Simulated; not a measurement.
# HfBr3: a trial structure relaxed

Aim: relax a trial structure of HfBr3 and see where it ends.

Method: DFT PBE, scalar-relativistic, plane waves, PAW.

**1. The system as given**

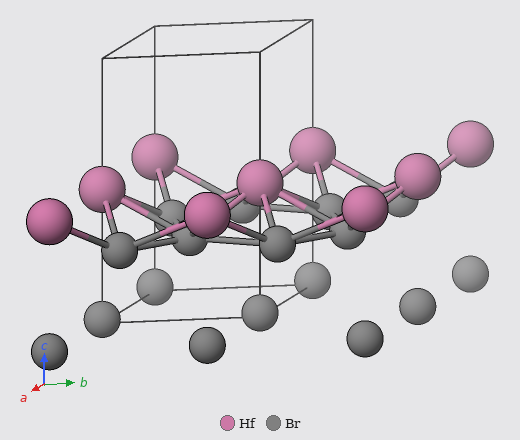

Start, viewed slightly off an axis; hafnium pink, bromine grey. 2×2×1 cells are drawn. Atoms on the faces are drawn again on the opposite ones.

As a file:

```cif
data_structure
_symmetry_space_group_name_H-M 'P6mm'
_symmetry_Int_Tables_number 183
_cell_length_a 4.6094
_cell_length_b 4.6094
_cell_length_c 7.7740
_cell_angle_alpha 90.000
_cell_angle_beta 90.000
_cell_angle_gamma 120.000
_cell_volume 143.04
loop_
_atom_site_label
_atom_site_type_symbol
_atom_site_symmetry_multiplicity
_atom_site_Wyckoff_symbol
_atom_site_fract_x
_atom_site_fract_y
_atom_site_fract_z
_atom_site_occupancy
Hf1 Hf 1 a 0.00000 0.00000 0.50570 1
Br1 Br 2 b 0.33333 0.66667 0.34808 1
Br2 Br 1 a 0.00000 0.00000 0.01449 1
```

The cell is invented: random cell by space group and Wyckoff sites (P6mm, No. 183). Lengths come from tabulated atomic sizes and are only a guess.

**2. Probe: one point on a coarse mesh**

Contents of input.yaml:

```yaml
crystal:
  lattice:
    - [4.60938505, 0.0, 0.0]
    - [-2.30469253, 3.99184455, 0.0]
    - [0.0, 0.0, 7.77402884]
  atoms:
    - { symbol: Hf, position: [0.0, 0.0, 0.50570019] }
    - { symbol: Br, position: [0.33333333, 0.66666667, 0.34808352] }
    - { symbol: Br, position: [0.66666667, 0.33333333, 0.34808352] }
    - { symbol: Br, position: [0.0, 0.0, 0.01448636] }
basis:
  ecutwfc: 420
kpoints:
  mp_grid: { grid: [6, 6, 2] }
hamiltonian:
  xc: pbe
scf:
  occupations: { method: gaussian, width: 0.1 }
  lower_state_search: "off"
output:
  forces: true
  stress: true
  eigenvalues: true
```

Launch:

```
$ dft run input.yaml --threads 1 --pin off --max-ram 2560MiB --backend cpu --events-out ev --progress --plain --runs-dir out
```

What it wrote, cut to the lines that bear on the results:

```text
Warning: RAYON_NUM_THREADS=1 ignored (pool sized by the plan → 1); use --threads N
[...]
Pseudopotentials: kind: paw
Pseudopotential: Hf, paw, valence charge 26, recommended cutoff 420 eV (normal), Hf.paw
Pseudopotential: Br, paw, valence charge 7, recommended cutoff 420 eV (normal), Br.paw
Functional definition: PBE
[...]
Crystal: 4 atoms, lattice volume = 143.042 Å³
Basis set: ecut = 420 eV, 2791 PW (Γ), exchange–correlation on 64×64×108 points (8 copies of the dense FFT grid, shifted against one another)
Bands: 29, of which v1, the nominal top of the filled ones, is band 24 counted from 1 (23 counted from 0)
Symmetry: 12 space group operations
Space group: P6mm (ITA 183), of the structure as read, at distance tolerance 5.2e-5 Å
[...]
SCF converged after 10 iterations
Free energy (F): -24069.038633 eV
[...]
E sigma→0 (E₀):  -24069.021401 eV
Entropy (-TS):   -0.034464 eV (-8.616 meV/atom)
Fermi energy:    5.131970 eV
[...]
--- Forces (eV/Å), atoms counted from 1 ---
  atom   1  Hf     0.00000000     0.00000000    -2.36550210
  atom   2  Br     0.00000000    -0.00000000     1.40807711
  atom   3  Br    -0.00000000     0.00000000     1.40807711
  atom   4  Br     0.00000000     0.00000000    -0.45042238
[...]
--- Stress (GPa, compression-positive) ---
        7.535480       0.000000       0.000000
        0.000000       7.535480       0.000000
       -0.000000      -0.000000     -11.120280
  P = ⅓ Tr σ = 1.3169 GPa (13.169 kbar)
--- Band table (eV; the first three rows and the last of 14) ---
[...]
```

Run time: 20 s. Hardware: 1 thread of Intel Xeon at 2.50GHz (Skylake/Cascade Lake), shared host; peak memory 0.38 GiB.

Read-out: pressure 1.3 GPa, largest force 2.37 eV/Å, gap on this mesh none (metal). A guess like this is first relaxed loosely on the coarse mesh.

(Continued in part 2 of 3.)
